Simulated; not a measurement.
**Single-point calculation, with input and output: TiO₂**

System: TiO₂ (Fm-3m, 3 atoms in the cell).
Method: DFT, PBEsol, plane waves, PAW.

The structure was built on a prototype by a generator. The geometry comes from this level: r2SCAN.

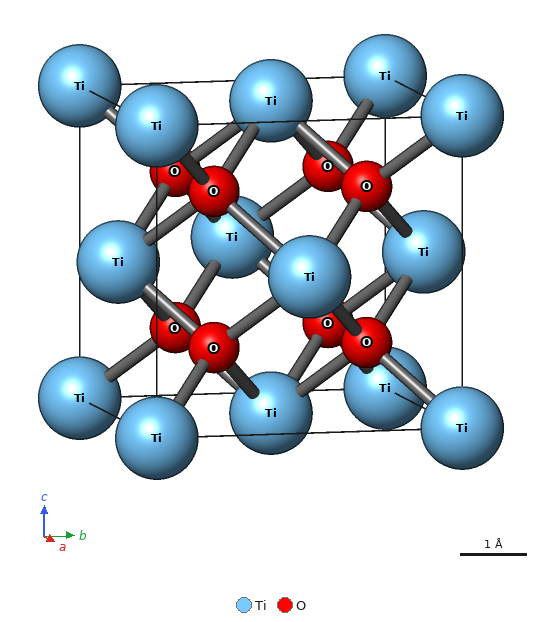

Fig. 1: The structure (ball-and-stick view of the cell 4 times as large as that of the calculation, set on its symmetry axes, seen slightly off an axis).

### The input
```yaml
crystal:
  lattice:
    - [0.0, 2.3968272579, 2.3968272579]
    - [2.3968272579, 0.0, 2.3968272579]
    - [2.3968272579, 2.3968272579, 0.0]
  atoms:
    - { symbol: Ti, position: [0.0, 0.0, 0.0] }
    - { symbol: O, position: [0.25, 0.25, 0.25] }
    - { symbol: O, position: [0.75, 0.75, 0.75] }
kpoints:
  mp_grid: { grid: [6, 6, 6] }
hamiltonian:
  xc: pbesol
scf:
  occupations: { method: fixed }
  n_extra_bands: 4
  max_iter: 56
output:
  forces: true
  stress: true
  eigenvalues: true
total_charge: -1
```

Launch command:
```bash
dft run input.yaml --threads 4 --pin off --max-ram 3686MiB --backend cpu --events-out ev --progress --plain --runs-dir out
```

### Log
```
Error: inconsistent input (scf.occupations.method, magnetization): a σ = 0 step fill (method: fixed, or a smearing width below the step floor) cannot realise an odd electron count (25) without a locked total moment — the per-k integer fill puts the same N_el/2 bands in each spin channel; set magnetization.spin_polarized: true with magnetization.spin_locking.lock_magnetization: hard and an odd magnetization.initial_magnetization (the unpaired electron then fills one channel), or use a smearing method with a finite width, such as fermi_dirac
```

### What the run reported

| quantity | value |
| --- | --- |
| outcome | refused by the program |
| space group (tolerance 0.01 Å) | Fm-3m (225) |
| hardware | 4 CPU threads, shared host |

### What went wrong

Some settings of this run were drawn to be unusual or wrong. The program refused the input: “inconsistent input (scf.occupations.method, magnetization): a σ = 0 step fill (method: fixed, or a smearing width below the step floor) cannot realise an odd electron count (25) without a locked total moment — the per-k integer fill puts the same N_el/2 bands in each spin channel …”

Run time: the run behind this (3 atoms in its input) lasted 0.12 s of wall time on 4 threads (processor not recorded). The program was a development build.
